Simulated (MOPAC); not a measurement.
# C3H8Si: energy and gradient calculation

The run: energy and gradient calculation of C3H8Si. Method and program: PM6-D3H4, closed shell, dispersion D3H4 (MOPAC 23.2.5).

The geometry comes from this level: GFN2-xTB.

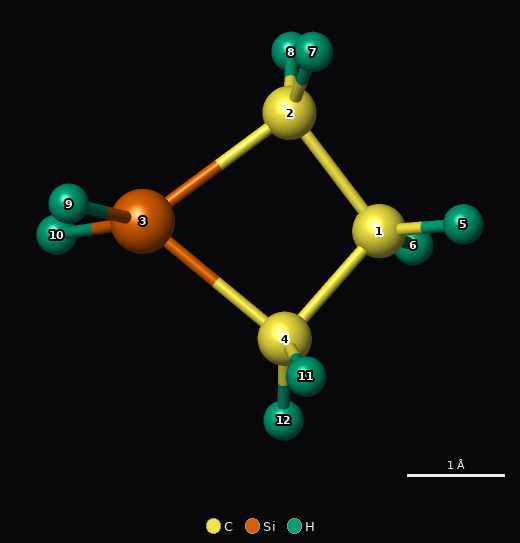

Figure 1. The input geometry (ball-and-stick view, seen at a tilt; atoms are numbered from 1 in the order of the input).

## The input (input.mop)
```
PM6-D3H4 1SCF BONDS GRADIENTS DISP THREADS=1 AUX(PRECISION=6)
C3H8Si charge 0

C     -0.866470 1     0.415510 1    -0.556760 1
C      0.327050 1     1.140590 1     0.099080 1
Si     0.998580 1    -0.508750 1     0.794780 1
C     -0.447350 1    -1.052320 1    -0.332250 1
H     -0.997990 1     0.668530 1    -1.608650 1
H     -1.797500 1     0.642680 1    -0.039070 1
H      0.973640 1     1.613690 1    -0.637990 1
H      0.032520 1     1.910900 1     0.808580 1
H      2.348640 1    -0.906990 1     0.393980 1
H      0.799650 1    -0.720980 1     2.229210 1
H     -0.139760 1    -1.536660 1    -1.257010 1
H     -1.231020 1    -1.666190 1     0.106100 1
```

Machine: 1 thread of Arm Neoverse N1, 98 GiB of memory available, shared host.

Run as:
```bash
mopac input.mop
```

## Output
```
MOPAC v23.2.5
PM6-D3H4 CALCULATION RESULTS

 *  PM6-D3H4   - CORRECT DISPERSION AND HYDROGEN BOND TERMS USING THE D3H4 METHOD
 *  1SCF       - DO 1 SCF AND THEN STOP
 *  THREADS=1  - MULTI-THREADING NOT USED
 *  AUX        - OUTPUT AUXILIARY INFORMATION
 *  GRADIENTS  - ALL GRADIENTS TO BE PRINTED
 *  DISP       - PRINT DISPERSION AND HYDROGEN BOND ENERGIES
 *  BONDS      - FINAL BOND-ORDER MATRIX TO BE PRINTED
PM6-D3H4 1SCF BONDS GRADIENTS DISP THREADS=1 AUX(PRECISION=6)
 C3H8Si charge 0

   ATOM   CHEMICAL          X               Y               Z
  NUMBER   SYMBOL      (ANGSTROMS)     (ANGSTROMS)     (ANGSTROMS)

     1       C         -0.86647000  *   0.41551000  *  -0.55676000  *
     2       C          0.32705000  *   1.14059000  *   0.09908000  *
     3      Si          0.99858000  *  -0.50875000  *   0.79478000  *
     4       C         -0.44735000  *  -1.05232000  *  -0.33225000  *
     5       H         -0.99799000  *   0.66853000  *  -1.60865000  *
     6       H         -1.79750000  *   0.64268000  *  -0.03907000  *
     7       H          0.97364000  *   1.61369000  *  -0.63799000  *
     8       H          0.03252000  *   1.91090000  *   0.80858000  *
     9       H          2.34864000  *  -0.90699000  *   0.39398000  *
    10       H          0.79965000  *  -0.72098000  *   2.22921000  *
    11       H         -0.13976000  *  -1.53666000  *  -1.25701000  *
    12       H         -1.23102000  *  -1.66619000  *   0.10610000  *

          CARTESIAN COORDINATES

    NO.       ATOM           X           Y           Z

     1         C         -0.8665      0.4155     -0.5568
     2         C          0.3271      1.1406      0.0991
     3        Si          0.9986     -0.5088      0.7948
     4         C         -0.4474     -1.0523     -0.3323
     5         H         -0.9980      0.6685     -1.6087
     6         H         -1.7975      0.6427     -0.0391
     7         H          0.9736      1.6137     -0.6380
     8         H          0.0325      1.9109      0.8086
     9         H          2.3486     -0.9070      0.3940
    10         H          0.7997     -0.7210      2.2292
    11         H         -0.1398     -1.5367     -1.2570
    12         H         -1.2310     -1.6662      0.1061

           Empirical Formula: C3 H8 Si  =    12 atoms

      MOLECULAR POINT GROUP   :   Cs

      RHF CALCULATION, NO. OF DOUBLY OCCUPIED LEVELS = 12

 -------------------------------------------------------------------------------
 PM6-D3H4 1SCF BONDS GRADIENTS DISP THREADS=1 AUX(PRECISION=6)
 C3H8Si charge 0

     1SCF WAS SPECIFIED, SO BFGS WAS NOT USED
     SCF FIELD WAS ACHIEVED

                              PM6-D3H4 CALCULATION

          FINAL HEAT OF FORMATION =          2.69270 KCAL/MOL =      11.26625 KJ/MOL

          TOTAL ENERGY            =     -12663.69470 KCAL/MOL = ELECTRONIC ENERGY + CORE-CORE REPULSION
          ENERGY OF ATOMS         =      12660.59208 KCAL/MOL
                              SUM =         -3.10262 KCAL/MOL
          DISPERSION ENERGY       =         -0.88943 KCAL/MOL
          H - H CORRECTION ENERGY =          6.68475 KCAL/MOL
                              SUM =          2.69270 KCAL/MOL = FINAL HEAT OF FORMATION

          TOTAL ENERGY            =       -549.14978 EV
          ELECTRONIC ENERGY       =      -2056.31209 EV
          CORE-CORE REPULSION     =       1507.16231 EV
          COSMO AREA              =        119.72 SQUARE ANGSTROMS
          COSMO VOLUME            =        111.69 CUBIC ANGSTROMS

          GRADIENT NORM           =         67.11839          =       19.37541 PER ATOM
          IONIZATION POTENTIAL    =          9.842114 EV
          HOMO LUMO ENERGIES (EV) =         -9.842  0.214
          NO. OF FILLED LEVELS    =         12
          MOLECULAR WEIGHT        =         72.1817         POINT GROUP:  Cs

          MOLECULAR DIMENSIONS (Angstroms)

            Atom       Atom       Distance
            H    10    H     5     4.45998
            H    11    H     8     3.94776
            H     6    H     9     3.36468

          SCF CALCULATIONS        =          1

          WALL-CLOCK TIME         =      0.020 SECONDS
          COMPUTATION TIME        =      0.019 SECONDS

          LARGEST ATOMIC GRADIENTS

          Atom     Label                     Cartesian Gradients           Cartesian Coordinates       |Gradient|
                                           X          Y          Z        X          Y          Z

             3      Si                  30.949    -15.815     25.495    0.99858   -0.50875    0.79478     43.104
             1       C                 -16.163      8.300    -13.091   -0.86647    0.41551   -0.55676     22.395
             2       C                 -14.316     -3.960    -11.678    0.32705    1.14059    0.09908     18.894
             4       C                  -7.468     15.224     -8.105   -0.44735   -1.05232   -0.33225     18.794
             6       H                  14.263     -3.237     -9.020   -1.79750    0.64268   -0.03907     17.183
            11       H                  -6.161      5.216     13.515   -0.13976   -1.53666   -1.25701     15.742
             7       H                  -9.545     -4.526     11.481    0.97364    1.61369   -0.63799     15.601
            12       H                  10.689      5.483     -7.824   -1.23102   -1.66619    0.10610     14.336
             5       H                  -2.911     -1.730     13.904   -0.99799    0.66853   -1.60865     14.311
             8       H                   6.019     -7.674    -10.351    0.03252    1.91090    0.80858     14.222

       FINAL  POINT  AND  DERIVATIVES

   PARAMETER     ATOM    TYPE            VALUE        GRADIENT
      1          1  C    CARTESIAN X    -0.866470    -16.163102  KCAL/ANGSTROM
      2          1  C    CARTESIAN Y     0.415510      8.300092  KCAL/ANGSTROM
      3          1  C    CARTESIAN Z    -0.556760    -13.091420  KCAL/ANGSTROM
      4          2  C    CARTESIAN X     0.327050    -14.315583  KCAL/ANGSTROM
      5          2  C    CARTESIAN Y     1.140590     -3.960498  KCAL/ANGSTROM
      6          2  C    CARTESIAN Z     0.099080    -11.678035  KCAL/ANGSTROM
      7          3 Si    CARTESIAN X     0.998580     30.949251  KCAL/ANGSTROM
      8          3 Si    CARTESIAN Y    -0.508750    -15.815195  KCAL/ANGSTROM
      9          3 Si    CARTESIAN Z     0.794780     25.495015  KCAL/ANGSTROM
     10          4  C    CARTESIAN X    -0.447350     -7.468432  KCAL/ANGSTROM
     11          4  C    CARTESIAN Y    -1.052320     15.223512  KCAL/ANGSTROM
     12          4  C    CARTESIAN Z    -0.332250     -8.105456  KCAL/ANGSTROM
     13          5  H    CARTESIAN X    -0.997990     -2.911460  KCAL/ANGSTROM
     14          5  H    CARTESIAN Y     0.668530     -1.729929  KCAL/ANGSTROM
     15          5  H    CARTESIAN Z    -1.608650     13.904242  KCAL/ANGSTROM
     16          6  H    CARTESIAN X    -1.797500     14.262514  KCAL/ANGSTROM
     17          6  H    CARTESIAN Y     0.642680     -3.236710  KCAL/ANGSTROM
     18          6  H    CARTESIAN Z    -0.039070     -9.020299  KCAL/ANGSTROM
     19          7  H    CARTESIAN X     0.973640     -9.544536  KCAL/ANGSTROM
     20          7  H    CARTESIAN Y     1.613690     -4.525745  KCAL/ANGSTROM
     21          7  H    CARTESIAN Z    -0.637990     11.480744  KCAL/ANGSTROM
     22          8  H    CARTESIAN X     0.032520      6.018778  KCAL/ANGSTROM
     23          8  H    CARTESIAN Y     1.910900     -7.674050  KCAL/ANGSTROM
     24          8  H    CARTESIAN Z     0.808580    -10.351240  KCAL/ANGSTROM
     25          9  H    CARTESIAN X     2.348640     -3.730483  KCAL/ANGSTROM
     26          9  H    CARTESIAN Y    -0.906990      1.374316  KCAL/ANGSTROM
     27          9  H    CARTESIAN Z     0.393980     -0.360086  KCAL/ANGSTROM
     28         10  H    CARTESIAN X     0.799650     -1.624881  KCAL/ANGSTROM
     29         10  H    CARTESIAN Y    -0.720980      1.345355  KCAL/ANGSTROM
     30         10  H    CARTESIAN Z     2.229210     -3.963901  KCAL/ANGSTROM
     31         11  H    CARTESIAN X    -0.139760     -6.161114  KCAL/ANGSTROM
     32         11  H    CARTESIAN Y    -1.536660      5.216319  KCAL/ANGSTROM
     33         11  H    CARTESIAN Z    -1.257010     13.514586  KCAL/ANGSTROM
     34         12  H    CARTESIAN X    -1.231020     10.689048  KCAL/ANGSTROM
     35         12  H    CARTESIAN Y    -1.666190      5.482532  KCAL/ANGSTROM
     36         12  H    CARTESIAN Z     0.106100     -7.824149  KCAL/ANGSTROM

   ATOM   CHEMICAL          X               Y               Z
  NUMBER   SYMBOL      (ANGSTROMS)     (ANGSTROMS)     (ANGSTROMS)

     1       C         -0.86647000  *   0.41551000  *  -0.55676000  *
     2       C          0.32705000  *   1.14059000  *   0.09908000  *
     3      Si          0.99858000  *  -0.50875000  *   0.79478000  *
     4       C         -0.44735000  *  -1.05232000  *  -0.33225000  *
     5       H         -0.99799000  *   0.66853000  *  -1.60865000  *
     6       H         -1.79750000  *   0.64268000  *  -0.03907000  *
     7       H          0.97364000  *   1.61369000  *  -0.63799000  *
     8       H          0.03252000  *   1.91090000  *   0.80858000  *
     9       H          2.34864000  *  -0.90699000  *   0.39398000  *
    10       H          0.79965000  *  -0.72098000  *   2.22921000  *
    11       H         -0.13976000  *  -1.53666000  *  -1.25701000  *
    12       H         -1.23102000  *  -1.66619000  *   0.10610000  *

                             CARTESIAN COORDINATES

   1    C       -0.866470000     0.415510000    -0.556760000
   2    C        0.327050000     1.140590000     0.099080000
   3   Si        0.998580000    -0.508750000     0.794780000
   4    C       -0.447350000    -1.052320000    -0.332250000
   5    H       -0.997990000     0.668530000    -1.608650000
   6    H       -1.797500000     0.642680000    -0.039070000
   7    H        0.973640000     1.613690000    -0.637990000
   8    H        0.032520000     1.910900000     0.808580000
   9    H        2.348640000    -0.906990000     0.393980000
  10    H        0.799650000    -0.720980000     2.229210000
  11    H       -0.139760000    -1.536660000    -1.257010000
  12    H       -1.231020000    -1.666190000     0.106100000

           Empirical Formula: C3 H8 Si  =    12 atoms

      MOLECULAR POINT GROUP   :   Cs

                  EIGENVALUES
 -28.26770 -22.74900 -20.19014 -16.85834 -15.68991 -14.27926 -12.96200 -12.05368
 -11.76986 -10.96789  -9.85672  -9.84211   0.21388   0.90354   1.66306   1.76524
   1.88503   3.17178   4.15997   4.54364   4.57851   4.72320   5.40646   5.93586
   6.35987   6.70914   6.80332   7.13943   7.19948

              NET ATOMIC CHARGES AND DIPOLE CONTRIBUTIONS

  ATOM NO.   TYPE          CHARGE      No. of ELECS.   s-Pop       p-Pop       d-Pop
    1          C          -0.122123        4.1221     1.06177     3.06035
    2          C          -0.578101        4.5781     1.09235     3.48576
    3         Si           0.368117        3.6319     1.19914     1.79898     0.63376
    4          C          -0.578065        4.5781     1.09231     3.48575
    5          H           0.118031        0.8820     0.88197
    6          H           0.117035        0.8830     0.88297
    7          H           0.162979        0.8370     0.83702
    8          H           0.159717        0.8403     0.84028
    9          H           0.015118        0.9849     0.98488
   10          H           0.014677        0.9853     0.98532
   11          H           0.162924        0.8371     0.83708
   12          H           0.159691        0.8403     0.84031
 DIPOLE           X         Y         Z       TOTAL
 POINT-CHG.     0.992    -0.516     0.850     1.405
 HYBRID        -0.627     0.347    -0.635     0.957
 SUM            0.365    -0.169     0.215     0.456

          ATOMIC ORBITAL ELECTRON POPULATIONS

     Atom    s        px        py        pz      x^2-y^2     xz        z^2       yz        xy
    1  C   1.06177   1.01375   0.95983   1.08678
    2  C   1.09235   1.12099   1.19492   1.16985
    3 Si   1.19914   0.64915   0.47046   0.67937   0.16233   0.07727   0.20810   0.07767   0.10838
    4  C   1.09231   1.21993   1.05824   1.20759
    5  H   0.88197
    6  H   0.88297
    7  H   0.83702
    8  H   0.84028
    9  H   0.98488
   10  H   0.98532
   11  H   0.83708
   12  H   0.84031

          BONDING CONTRIBUTION OF EACH M.O.

  2.0220  2.0546  1.8862  1.8176  1.9598  2.0224  1.9576  2.0045  2.0436  2.0375
  1.9397  1.8344 -0.3082 -0.2348 -0.9385 -0.0573 -0.3102 -1.4214 -1.6729 -1.6769
 -1.6972 -1.7753 -1.8691 -1.9114 -1.9402 -1.9739 -1.9773 -1.9046 -1.9105

            (VALENCIES)   BOND ORDERS

     1  C     (3.966)     2  C 0.978     4  C 0.978     6  H 0.976     5  H 0.975     3 Si 0.057

     2  C     (3.880)     1  C 0.978     3 Si 0.961     8  H 0.951     7  H 0.947     4  C 0.014     9  H 0.013
                         10  H 0.012

     3 Si     (3.986)    10  H 0.963     9  H 0.962     2  C 0.961     4  C 0.961     1  C 0.057     7  H 0.020
                         11  H 0.020    12  H 0.016     8  H 0.016

     4  C     (3.880)     1  C 0.978     3 Si 0.961    12  H 0.951    11  H 0.947     2  C 0.014     9  H 0.013
                         10  H 0.012

     5  H     (0.986)     1  C 0.975

     6  H     (0.986)     1  C 0.976

     7  H     (0.973)     2  C 0.947     3 Si 0.020

     8  H     (0.974)     2  C 0.951     3 Si 0.016

     9  H     (1.000)     3 Si 0.962     2  C 0.013     4  C 0.013

    10  H     (1.000)     3 Si 0.963     2  C 0.012     4  C 0.012

    11  H     (0.973)     4  C 0.947     3 Si 0.020

    12  H     (0.974)     4  C 0.951     3 Si 0.016

 *                    *
 * JOB ENDED NORMALLY *
 *                    *

 TOTAL JOB TIME:             0.03 SECONDS

 == MOPAC DONE ==
```

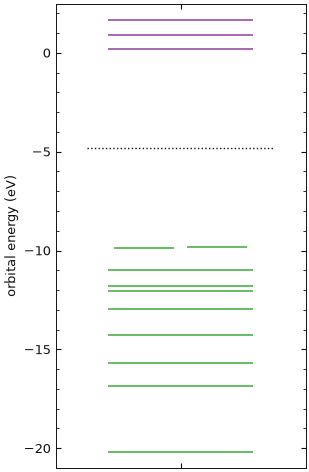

Figure 2. Orbital energies near the frontier; the dotted line parts filled from empty levels, and levels within 0.02 eV of each other stand side by side. Highest filled −9.84 eV, lowest empty 0.21 eV, 10.05 eV apart.

## Key numbers

- outcome: converged
- total energy: −20.180882 hartree
- dispersion energy: −0.001417 hartree
- heat of formation: 2.69 kcal/mol
- basis functions: 29
- largest force: 1.869 eV/Å
- HOMO: −9.84 eV
- LUMO: 0.21 eV
- dipole moment: 0.46 D
- peak memory: 0.07 GiB

MOPAC's energies along a path are heats of formation.
